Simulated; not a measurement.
CH7GaO: several calculations on one system

## 1. Relaxation

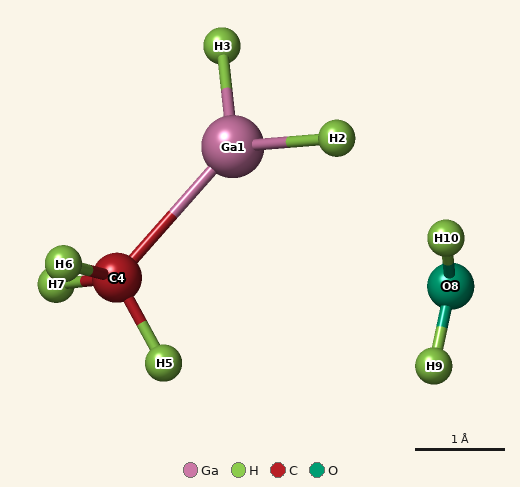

Starting structure of CH$_{7}$GaO. The picture is a ball-and-stick view, seen face on.

The run was meant to prepare an end point of a later path (reaction) calculation, from a guessed geometry; whether the relaxed structure still is that end point isn't judged here.

Theory: RKS B3LYP-D4/def2-SVP.

Input file:
```yaml
crystal:
  periodic: [false, false, false]
  atoms:
    - { symbol: Ga, position_ang: [0.008081, 0.285108, -0.084253] }
    - { symbol: H, position_ang: [-0.032251, 0.100558, 1.482172] }
    - { symbol: H, position_ang: [1.379712, 0.661757, -0.756399] }
    - { symbol: C, position_ang: [-1.700789, 0.151503, -1.075018] }
    - { symbol: H, position_ang: [-2.243491, -0.761772, -0.781718] }
    - { symbol: H, position_ang: [-2.346387, 1.009358, -0.818933] }
    - { symbol: H, position_ang: [-1.555203, 0.142635, -2.165448] }
    - { symbol: O, position_ang: [0.230879, -2.509025, 0.919532] }
    - { symbol: H, position_ang: [-0.665328, -2.871289, 0.863298] }
    - { symbol: H, position_ang: [0.135476, -1.756633, 1.553667] }
basis:
  gaussian: { orbitals: def2-SVP }
hamiltonian:
  xc: b3lyp
  dispersion: d4
relax:
  f_tol: 0.03
  max_steps: 50
```

Launched with:
```bash
dft run input.yaml --threads 2 --pin off --max-ram 3072MiB --backend cpu --events-out ev --progress --plain --runs-dir out
```

Question: Where does the relaxation end?

Answer: H7 moves most after the best rigid fit: 0.75 Å. By element the largest moves are H 0.75 Å, O 0.64 Å, Ga 0.27 Å, C 0.20 Å. Some distances before and after: Ga1–O8 2.977 → 2.217 Å, O8–H10 0.989 → 0.969 Å, Ga1–C4 1.980 → 1.997 Å, Ga1–H2 1.578 → 1.590 Å. New bonds form, among them: Ga1–O8 (2.98 → 2.22 Å). Among the angles between lasting bonds that change: H3–Ga1–C4 123.7° → 119.7°, H9–O8–H10 103.5° → 105.7°, Ga1–C4–H5 110.4° → 112.4°. After 11 accepted moves (12 points after the start) the energy has fallen by 40.3 kJ/mol. Largest force component: 0.84 eV/Å at the start, 0.012 eV/Å at the end. The line search rejected the trial step at point 8 of the run, counted from 0. The forces were under the threshold at step 9 (counted from 0), but the run went on from there.

The structure at the end:

```xyz
10

Ga   -0.0346    0.1623    0.1572
H    -0.1920    0.5288    1.6960
H     1.3488    0.4440   -0.5488
C    -1.6936    0.0021   -0.9426
H    -2.5160   -0.4892   -0.3947
H    -2.0528    1.0082   -1.2185
H    -1.5188   -0.5462   -1.8832
O     0.1847   -2.0142    0.5160
H    -0.6492   -2.4571    0.2978
H     0.3343   -2.1864    1.4576
```

After the run, drawn alike:

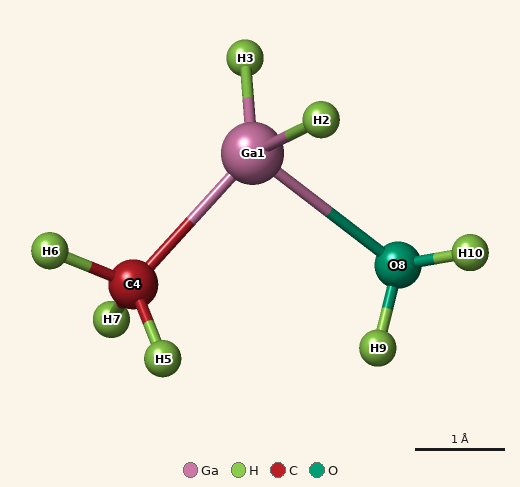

## 2. Relaxation

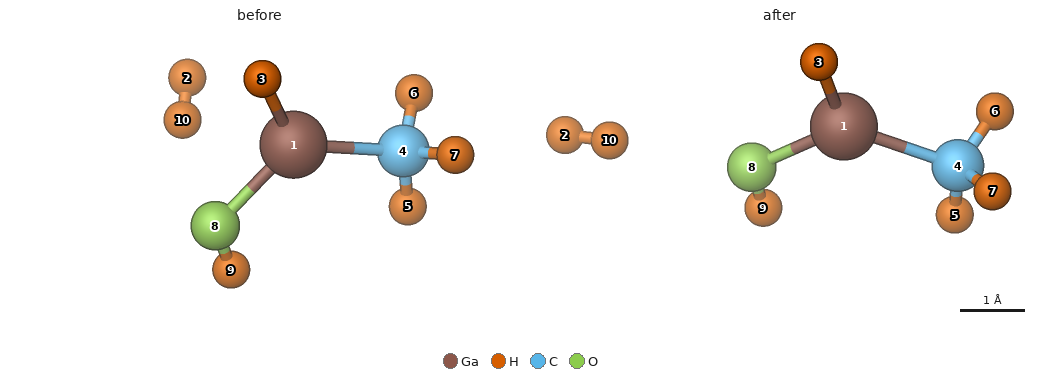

The structure of CH7GaO before (left) and after (right) a relaxation, at one scale.

A ball-and-stick model, seen face on.

The run was meant to prepare an end point of a later path (reaction) calculation, from a guessed geometry; whether the relaxed structure still is that end point isn't judged here.

All numbers below come from RKS B3LYP-D4/def2-SVP.

Input
```yaml
crystal:
  periodic: [false, false, false]
  atoms:
    - { symbol: Ga, position_ang: [0.06706, -0.51971, -0.474674] }
    - { symbol: H, position_ang: [-0.069787, -0.042332, 2.252735] }
    - { symbol: H, position_ang: [1.408756, 0.276311, -0.606424] }
    - { symbol: C, position_ang: [-1.750635, -0.023282, -1.070796] }
    - { symbol: H, position_ang: [-2.493999, -0.81211, -0.877814] }
    - { symbol: H, position_ang: [-2.086766, 0.902907, -0.575598] }
    - { symbol: H, position_ang: [-1.736103, 0.17546, -2.156391] }
    - { symbol: O, position_ang: [0.316637, -2.124596, 0.297098] }
    - { symbol: H, position_ang: [-0.466613, -2.682949, 0.379973] }
    - { symbol: H, position_ang: [0.02215, -0.697497, 1.968791] }
basis:
  gaussian: { orbitals: def2-SVP }
hamiltonian:
  xc: b3lyp
  dispersion: d4
relax:
  f_tol: 0.03
  max_steps: 50
```

Launched with:
```bash
dft run input.yaml --threads 2 --pin off --max-ram 3072MiB --backend cpu --events-out ev --progress --plain --runs-dir out
```

What changed between the two?

Answer. After 37 accepted moves (40 points after the start) the energy has fallen by 11.6 kJ/mol. Largest force component: 1.7 eV/Å at the start, 0.019 eV/Å at the end. The line search rejected the trial steps at points 20, 27, 35 of the run, counted from 0. The forces were under the threshold at step 18 (counted from 0), but the run went on from there. The atom that moves furthest after the best rigid fit is H2 (2.41 Å). By element the largest moves are H 2.41 Å, O 1.16 Å, C 0.67 Å, Ga 0.57 Å. Among the contacts that change: H2–H10 0.720 → 0.764 Å, Ga1–O8 1.798 → 1.805 Å. Cost: 96 s on 2 threads of Arm Neoverse V1, on a shared host, peak memory 0.2 GiB.

Limits of the set-up: the start holds two separate molecules, 2.2 Å apart at their closest, whose relative position is a soft coordinate.

## 3. Path

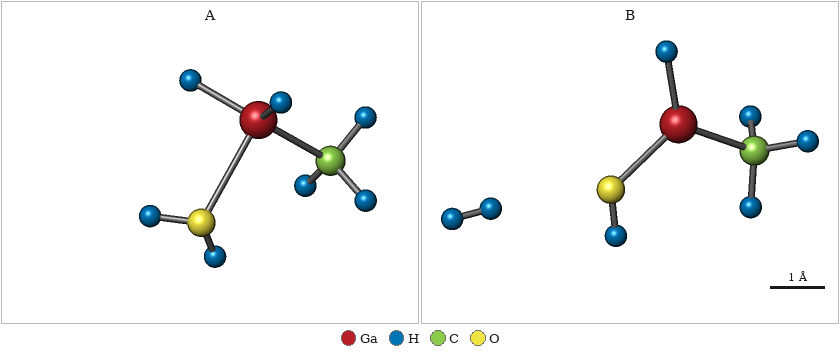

The two relaxed end points of a path for CH7GaO. Style: ball-and-stick. Shown at a tilt.

The calculation used RKS B3LYP-D4/def2-SVP.

Run with 7 movable images; climbing image; force threshold 0.03 eV/Å; iteration limit 60.

Start:
```xyz
10

Ga   -0.0414    0.1651    0.1666
H    -0.2094    0.5172    1.7076
H     1.3434    0.4633   -0.5299
C    -1.6935    0.0016   -0.9430
H    -2.5149   -0.5006   -0.4036
H    -2.0590    1.0073   -1.2123
H    -1.5098   -0.5373   -1.8873
O     0.1928   -2.0127    0.5080
H    -0.6366   -2.4600    0.2818
H     0.3390   -2.1917    1.4489
```

End:
```xyz
10

Ga   -0.2448   -0.0704   -0.6699
H     1.2340   -1.8717    3.4769
H     1.0834    0.7174   -0.9158
C    -1.9599    0.0495   -1.6425
H    -2.6967   -0.6814   -1.2765
H    -2.3834    1.0615   -1.5279
H    -1.7991   -0.1194   -2.7201
O    -0.1011   -1.2155    0.7178
H    -0.8924   -1.7357    0.9098
H     0.9708   -1.6821    2.7852
```

What barrier does the band find between them, and by what path?

Answer. The highest point, image 2, lies 0.96 eV above the start and 0.92 eV above the end; the end is at +0.04 eV relative to the start. Breaking: Ga1–H2 (1.59 → 1.89 at the top → 4.76 Å), O8–H10 (0.97 → 1.30 at the top → 2.38 Å). Forming: H2–H10 (2.78 → 1.01 at the top → 0.76 Å). The band converged in 20 iterations. The largest component of the band force went from 11 to 0.026 eV/Å. The climbing image converged on the top of the path. Its vibrational analysis gives one imaginary mode (1181i cm⁻¹), as a transition state must have.

Energies of the converged images:

```json
{"image": "0", "path (Å)": "0.00", "E (eV)": "0.000"}
{"image": "1", "path (Å)": "0.88", "E (eV)": "0.088"}
{"image": "2", "path (Å)": "1.75", "E (eV)": "0.957"}
{"image": "3", "path (Å)": "2.69", "E (eV)": "0.132"}
{"image": "4", "path (Å)": "3.64", "E (eV)": "0.064"}
{"image": "5", "path (Å)": "4.58", "E (eV)": "0.052"}
{"image": "6", "path (Å)": "5.52", "E (eV)": "0.046"}
{"image": "7", "path (Å)": "6.47", "E (eV)": "0.043"}
{"image": "8", "path (Å)": "7.41", "E (eV)": "0.042"}
```

The geometry at the top of the path:

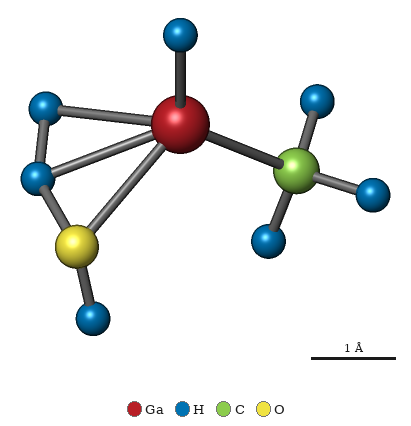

The run took 5.5 min on 2 threads of Arm Neoverse V1, on a shared host, peak memory 0.2 GiB.
